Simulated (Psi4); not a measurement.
# PBE0/def2-SVPD run of SiHF3 (SMILES F[SiH](F)F)

What is the energy change on altering one bond length of SiHF3 at PBE0/def2-SVPD? 

The calculation is run with Psi4 1.11.

2 further runs of the same task are left out: 2 set aside as unsound or not needed.

### Step 1. The molecule

SiHF3 has 5 atoms, charge 0, and is taken as a singlet. SMILES: `F[SiH](F)F`. The coordinates come from a PBE0-D4/def2-TZVP relaxation.

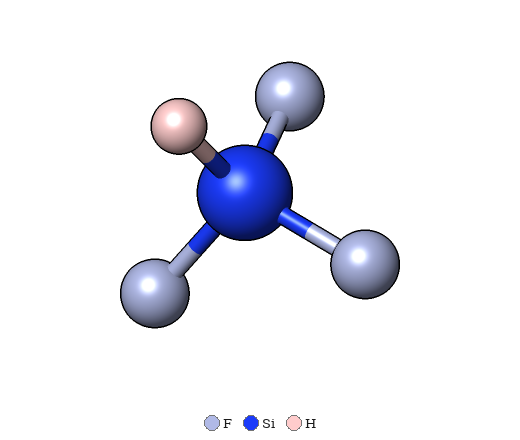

Viewed from a chosen angle; fluorine light blue, silicon blue, hydrogen pink.

### Step 2. Energy and gradient at PBE0/def2-SVPD

f3hsi.xyz reads:

```xyz
5
F3HSi
F     -0.447100    -0.082200     1.491300
Si     0.040700     0.001700    -0.001800
F     -0.597100     1.281400    -0.657200
F     -0.495900    -1.263300    -0.767200
H      1.499400     0.062400    -0.065100
```

run_ase.py reads:

```python
import numpy as np
from ase.calculators.psi4 import Psi4
from ase.io import read

mol = read('f3hsi.xyz')
calc = Psi4(atoms=mol, method='pbe0', basis='def2-SVPD', memory='1600MB', num_threads=1, charge=0, multiplicity=1, label='f3hsi')
calc.psi4.set_options({'puream': True, 'e_convergence': 1e-09, 'd_convergence': 1e-08, 'scf_type': 'pk', 'dft_radial_points': 99, 'dft_spherical_points': 590})
mol.calc = calc

forces = mol.get_forces()
print(f'energy: {mol.get_potential_energy():.6f} eV')
print('forces / eV A^-1')
print(np.round(forces, 5))
```

Launch:

```sh
$ python run_ase.py
```

f3hsi.dat:

```text
[...]
  Running in c1 symmetry.
[...]
  Nuclear repulsion =  188.407850402666924
[...]
  Multiplicity = 1
[...]
  Nalpha       = 21
  Nbeta        = 21
[...]
    Number of basis functions: 101
[...]
   @RKS iter   1:  -588.98128636806359   -3.18561e-01   5.89662e-03 DIIS/ADIIS
[...]
   @RKS iter  10:  -589.09275701808303    3.29692e-12   1.11076e-09 DIIS
[...]
    Orbital Energies [Eh]
    ---------------------
    Doubly Occupied:
       1A    -66.385411     2A    -24.809284     3A    -24.809235
       4A    -24.809218     5A     -5.460401     6A     -3.800126
       7A     -3.800125     8A     -3.796075     9A     -1.263449
      10A     -1.233696    11A     -1.233665    12A     -0.628765
      13A     -0.554850    14A     -0.554838    15A     -0.538677
      16A     -0.501000    17A     -0.500992    18A     -0.476730
      19A     -0.476711    20A     -0.460278    21A     -0.416492
[...]
  @RKS Final Energy:  -589.09275701808303
   => Energetics <=
    Nuclear Repulsion Energy =            188.4078504026669236
    One-Electron Energy =               -1193.8216320760020608
    Two-Electron Energy =                 455.9563268968019543
    DFT Exchange-Correlation Energy =     -39.6353022415498657
    Empirical Dispersion Energy =           0.0000000000000000
    VV10 Nonlocal Energy =                  0.0000000000000000
    Total Energy =                       -589.0927570180831481
[...]
 Multipole Moments:
 ------------------------------------------------------------------------------------
     Multipole            Electronic (a.u.)      Nuclear  (a.u.)        Total (a.u.)
 ------------------------------------------------------------------------------------
 L = 1.  Multiply by 2.5417464519 to convert [e a0] to [Debye]
 Dipole X            :         -1.7174889            2.2804039            0.5629150
 Dipole Y            :         -0.0714554            0.0949100            0.0234545
 Dipole Z            :          0.0743838           -0.0990473           -0.0246636
 Magnitude           :                                                    0.5639430
[...]
  -Total Gradient:
     Atom            X                  Y                   Z
    ------   -----------------  -----------------  -----------------
       1        0.008654609449     0.001453177935    -0.025565805712
       2       -0.027223862225    -0.001123144113     0.001098948112
       3        0.011312929496    -0.021955068152     0.011256049128
       4        0.009560440674     0.021720764292     0.013163024513
       5       -0.002344806344    -0.000099220742     0.000101031332
[...]
```

On the terminal:

```text
energy: -16030.030415 eV
forces / eV A^-1
[[-0.44504 -0.07473  1.31465]
 [ 1.39991  0.05775 -0.05651]
 [-0.58173  1.12897 -0.57881]
 [-0.49162 -1.11693 -0.67687]
 [ 0.12057  0.0051  -0.0052 ]]
```

Wall time 18 s (1 thread of AMD EPYC 7R43 (Zen 3), shared host); peak memory 0.66 GiB.

### Step 3. The distorted shape, same level

calc.dat reads:

```
memory 1600 MB

molecule system {
  F      0.37195479     2.71331223     4.55385068
  Si     1.29376320     2.87186026     1.73230060
  F      0.08849587     5.29014278     0.49377410
  F     -0.93711519    -2.38729101    -1.44979788
  H      4.05030669     2.98656663     1.61268094
  units bohr
  symmetry c1
  no_reorient
  no_com
}

set basis def2-SVPD
set puream true
set e_convergence 1e-09
set d_convergence 1e-08
set scf_type pk
set dft_radial_points 99
set dft_spherical_points 590

gradient("pbe0")
print_variables()
```

Launch:

```sh
$ psi4 -n 1 calc.dat calc.out
```

calc.out:

```text
[...]
  Running in c1 symmetry.
[...]
  Nuclear repulsion =  151.166411377491670
[...]
  Multiplicity = 1
[...]
  Nalpha       = 21
  Nbeta        = 21
[...]
    Number of basis functions: 101
[...]
   @RKS iter   1:  -588.56142888115130   -3.76782e-01   7.88623e-03 DIIS/ADIIS
[...]
   @RKS iter  15:  -588.85266183951683   -3.53566e-11   8.42835e-09 DIIS
[...]
    Orbital Energies [Eh]
    ---------------------
    Doubly Occupied:
       1A    -66.474131     2A    -24.881623     3A    -24.881565
       4A    -24.664314     5A     -5.547907     6A     -3.887753
       7A     -3.886701     8A     -3.883001     9A     -1.321493
      10A     -1.301046    11A     -1.014724    12A     -0.684106
      13A     -0.612627    14A     -0.592637    15A     -0.577011
      16A     -0.548233    17A     -0.535728    18A     -0.508555
      19A     -0.302211    20A     -0.302171    21A     -0.301463
[...]
  @RKS Final Energy:  -588.85266183951683
   => Energetics <=
    Nuclear Repulsion Energy =            151.1664113774916700
    One-Electron Energy =               -1118.5799701317525887
    Two-Electron Energy =                 418.0151759366871147
    DFT Exchange-Correlation Energy =     -39.4542790219429165
    Empirical Dispersion Energy =           0.0000000000000000
    VV10 Nonlocal Energy =                  0.0000000000000000
    Total Energy =                       -588.8526618395168271
[...]
 Multipole Moments:
 ------------------------------------------------------------------------------------
     Multipole            Electronic (a.u.)      Nuclear  (a.u.)        Total (a.u.)
 ------------------------------------------------------------------------------------
 L = 1.  Multiply by 2.5417464519 to convert [e a0] to [Debye]
 Dipole X            :        -16.3149238           17.8730107            1.5580869
 Dipole Y            :        -91.4672924           93.7380863            2.2707939
 Dipole Z            :        -56.9131123           58.2453314            1.3322191
 Magnitude           :                                                    3.0592397
[...]
  -Total Gradient:
     Atom            X                  Y                   Z
    ------   -----------------  -----------------  -----------------
       1        0.008701277634     0.008747456478    -0.014655955106
       2       -0.001183923964     0.018394777562     0.011666756592
       3        0.010684343547    -0.009002205343     0.013230862127
       4       -0.011648699490    -0.026548026042    -0.016035807870
       5       -0.006614589741     0.008357926876     0.005766731981
[...]
```

It took 20 s on 1 thread of AMD EPYC 7R43 (Zen 3), shared host; peak memory 0.75 GiB.

### Step 4. Outcome

Level: PBE0/def2-SVPD.

```
                                                          quantity          value
                                         first shape: total energy  -589.09276 Eh
                                        first shape: dipole moment         1.43 D
                                          first shape: HOMO energy      -11.33 eV
                                          first shape: LUMO energy        0.58 eV
                                        first shape: HOMO–LUMO gap       11.91 eV
                             first shape: largest force on an atom     1.402 eV/Å
                                     distorted shape: total energy  -588.85266 Eh
                                    distorted shape: dipole moment         7.78 D
                                      distorted shape: HOMO energy       -8.20 eV
                                      distorted shape: LUMO energy       -5.77 eV
                                    distorted shape: HOMO–LUMO gap        2.44 eV
                         distorted shape: largest force on an atom     1.704 eV/Å
energy change with the Si2–F4 bond stretched from 1.573 to 3.460 Å       6.533 eV
```

What this shows: One bond (distorted shape) is far stretched, which a spin-restricted single reference describes badly; a broken-symmetry solution may lie lower. With the Si2–F4 bond stretched from 1.573 to 3.460 Å the energy rises by 6.53 eV (630 kJ/mol). The first shape isn't relaxed at this level, so the change isn't measured from a minimum. A restricted reference can't describe the breaking bond well at this length. The largest force (first shape) is 1.40 eV/Å: the shape isn't a stationary point for this species at this level.
